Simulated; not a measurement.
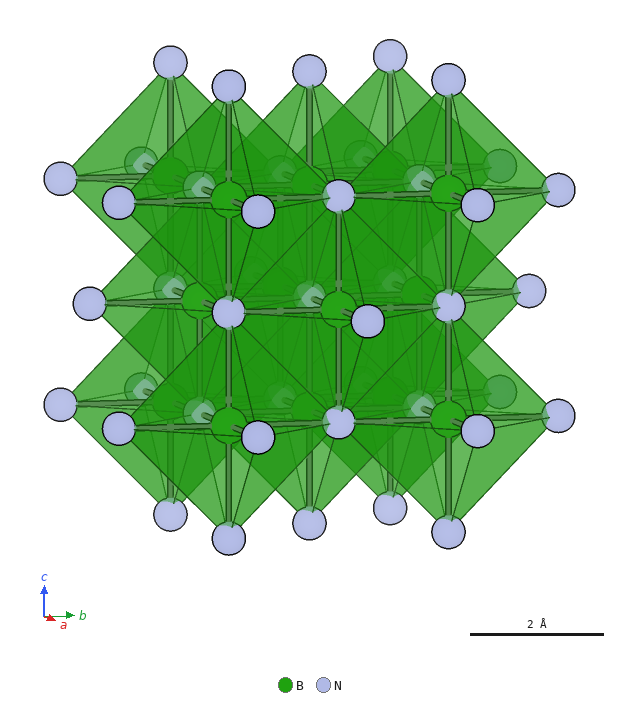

*The structure (polyhedral view of the cell 4 times as large as that of the calculation, set on its symmetry axes, seen slightly off an axis; polyhedra are completed across the faces of the cell).*

Single-point calculation, with input and output: BN

The run: single-point calculation of BN (2 atoms in the cell). Method and program: DFT, PBE, PAW with the program's default frozen-core files, scalar-relativistic, no spin polarisation.

Its volume is 0.93 times that of the source entry. It belongs to a series of runs on one base structure; here: volume scaled by 0.93, to set the pressure.

### Input
```yaml
crystal:
  lattice:
    - [0.0, 1.7098745582, 1.7098745582]
    - [1.7098745582, 0.0, 1.7098745582]
    - [1.7098745582, 1.7098745582, 0.0]
  atoms:
    - { symbol: B, position: [0.0, 0.0, 0.0] }
    - { symbol: "N", position: [0.5, 0.5, 0.5] }
kpoints:
  mp_grid: { grid: [16, 16, 16] }
scf:
  occupations: { method: fermi_dirac, width: 0.1 }
hamiltonian:
  xc: pbe
  pseudopotentials: { kind: paw }
output:
  forces: true
  stress: true
  eigenvalues: true
```

Command:
```bash
dft run input.yaml --threads 1 --pin off --max-ram 3584MiB --backend cpu --events-out ev --progress --plain --runs-dir out
```

### Log
```
Engine: dft, aarch64-unknown-linux-gnu
Pseudopotentials: kind: paw
Pseudopotential: B, paw, valence charge 3, recommended cutoff 420 eV (normal), B.paw
Pseudopotential: N, paw, valence charge 5, recommended cutoff 420 eV (normal), N.paw
Functional definition: PBE
  parameter kappa = 0.804
  parameter beta = 0.06672455060314922
  exchange = pbe_x(kappa = kappa, mu = beta*pi^2/3)
  correlation = pbe_c(beta = beta)
Crystal: 2 atoms, lattice volume = 9.998 Å³
Basis set: ecut = 420 eV, 181 PW (Γ), exchange–correlation on 36×36×36 points (8 copies of the dense FFT grid, shifted against one another)
Bands: 8, of which v1, the nominal top of the filled ones, is band 4 counted from 1 (3 counted from 0)
Symmetry: 48 space group operations
Space group: Fm-3m (ITA 225), of the structure as read, at distance tolerance 2.2e-5 Å
k-points: 145 of 4096
Non-local potential: B, projectors of the file, l = 0: 2, l = 1: 2, l = 2: 1
Non-local potential: N, projectors of the file, l = 0: 2, l = 1: 2, l = 2: 1
PAW form: soft (Blöchl's): semilocal exchange-correlation on the pseudo side does not see the compensation charge
PAW one-centre angular grid: B, 110 points (default); XC on 64 Gauss nodes
PAW one-centre angular grid: N, 110 points (default); XC on 64 Gauss nodes
Initial density: superposition of atomic densities (neutral atoms: chi_scale 0, normalization atom), corrected by the library's trained network
Initial wavefunctions: pseudopotential atomic-orbital guess
Functional: x = pbe(κ = 0.804, μ = 0.2195149727645171), c = pbe(β = 0.06672455060314922)
SCF iter   1: F=—  HF=-538.705053 eV  |F-HF|=—  |Δ(HF+E_count)|=         —  Δρ=1.59e-2  dr2=1.97e-2  ethr=1.77e-3  ⟨swp⟩=4.4  Hψ=7441  notcnv=0
preconditioner: auto → none  [insulator: Δε(μ)=1.878 eV  Ē_g=19.613 eV  σ=0.100 eV  W_gap=1.00  n_scr=0 (ndim 8)  ℏωp=33.2 eV  f_vac=0.000  D(μ)=0.00/eV (n_scr^D=0)  ε∞_Penn≈3.9]
SCF iter   2: F=—  HF=-538.701200 eV  |F-HF|=—  |Δ(HF+E_count)|=   3.85e-3  Δρ=5.83e-3  dr2=2.65e-3  ethr=2.46e-4  ⟨swp⟩=1.0  Hψ=2324  notcnv=0
SCF iter   3: F=—  HF=-538.700861 eV  |F-HF|=—  |Δ(HF+E_count)|=   3.39e-4  Δρ=6.25e-4  dr2=1.43e-5  ethr=3.31e-5  ⟨swp⟩=2.0  Hψ=1508  notcnv=0
SCF iter   4: F=—  HF=-538.700878 eV  |F-HF|=—  |Δ(HF+E_count)|=   1.71e-5  Δρ=5.25e-5  dr2=1.89e-7  ethr=1.79e-7  ⟨swp⟩=2.5  Hψ=1706  notcnv=0
iter 5 did not close the SCF: its close was put off for the readings that it lacked (scf_convergence_deferred on its scf_iter line)
SCF iter   5: F=-538.700878 eV  HF=-538.700878 eV  |F-HF|=4.07e-10  |Δ(HF+E_count)|=   3.01e-8  Δρ=4.95e-6  dr2=1.08e-9  ethr=2.37e-9  ⟨swp⟩=1.6  Hψ=1328  notcnv=0
SCF iter   6: F=-538.700878 eV  HF=-538.700878 eV  |F-HF|=2.73e-12  |Δ(HF+E_count)|=  7.41e-10  Δρ=2.41e-7  dr2=2.05e-12  ethr=1.35e-11  ⟨swp⟩=1.3  Hψ=3545  notcnv=0
the search or the solves at the SCF's close seem to have found levels that the self-consistency loop had missed (the run counts 1). By its estimate they hold under 1e-12 electrons; where the run keeps them, the occupations were computed again with them
SCF 1 converged in 6 iterations: F = -538.700878 eV  dr2 = 2.05e-12
  greatest PAW one-centre occupation: 0.792 electrons in one spin orbital (limit 2), on the N atom at site 1 (counted from 0), in its partial waves of l = 0
```

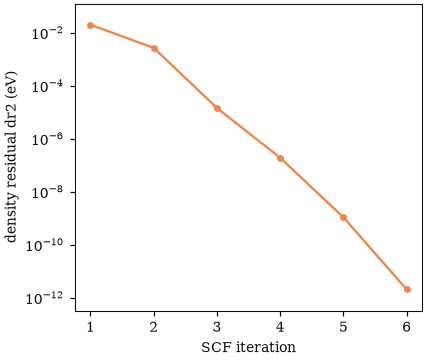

*Convergence of the self-consistent field: density residual dr2 against the SCF iteration.*

The residual falls at every step.

```
SCF converged after 6 iterations
Free energy (F): -538.700878 eV
Harris-Foulkes:  -538.700878 eV  (|F-HF|=2.73e-12)
Internal energy: -538.700875 eV  (E = F + TS)
E sigma→0 (E₀):  -538.700876 eV
Entropy (-TS):   -0.000003 eV (-0.002 meV/atom)
Fermi energy:    16.742472 eV
--- Per-component energies (eV) ---
  E_band       = 53.455855
  E_kinetic    = 187.542835
  E_local      = -119.570566  (includes V_loc(G=0)·N_el)
  E_nonlocal   = 56.257602
  E_hartree    = 34.337268
  E_xc         = -94.080564
  E_vxc        = -117.257620  (∫ρ·V_xc dr)
  E_paw        = -206.163362  (= ΣΔE_a)
  E_vpaw       = -22.191021  (= ΣTr[D̂ρ^β])
  E_aug_tail   = 0.000099  (compensation charges beyond the density's cutoff)
  E_ewald      = -397.024187
  E_smearing   = -0.000003  (= −TS)
  E_closure    = 0.000000  (closes the sum)
  Σ components = -538.700878   (vs F -538.700878, Δ=0.00e0)
--- Forces (eV/Å), atoms counted from 1 ---
  atom   1  B     -0.00000000     0.00000000     0.00000000
  atom   2  N      0.00000000     0.00000000     0.00000000
  max |Σ_I F_I| component: 4.73e-30 eV/Å
--- Stress (GPa, compression-positive) ---
       31.676388       0.000000       0.000000
        0.000000      31.676388       0.000000
       -0.000000       0.000000      31.676388
  P = ⅓ Tr σ = 31.6764 GPa (316.764 kbar)
--- Band table (eV; the first three rows and the last of 145) ---
  k-point 0: bands = ["-7.6118", "14.8556", "14.8556", "14.8556", "26.3396", "28.4941", "28.4941", "28.4941"]
  k-point 1: bands = ["-7.4968", "14.3598", "14.8445", "14.8445", "26.4420", "28.0718", "28.0718", "28.4304"]
  k-point 2: bands = ["-7.1532", "13.0277", "14.8197", "14.8197", "26.4024", "27.0062", "27.0062", "28.5087"]
  k-point 144: bands = ["1.1896", "5.6640", "5.6640", "8.5405", "23.5495", "24.0909", "30.9471", "30.9471"]
```

### Key numbers

| quantity | value |
| --- | --- |
| outcome | converged |
| space group (tolerance 0.01 Å) | Fm-3m (225) |
| electrons treated | 8 |
| free energy | −538.7009 eV |
| Fermi energy | 16.742 eV |
| pressure | 31.68 GPa |
| largest force (length of the vector) | under 0.001 eV/Å |
| hardware | 1 thread of Arm Neoverse V2, 112 GiB of memory available, shared host |
| wall time | 1.2 s |
| peak memory | 0.26 GiB |

### Notes

The cell is under a pressure of 32 GPa at this level, so it is not at its equilibrium volume.
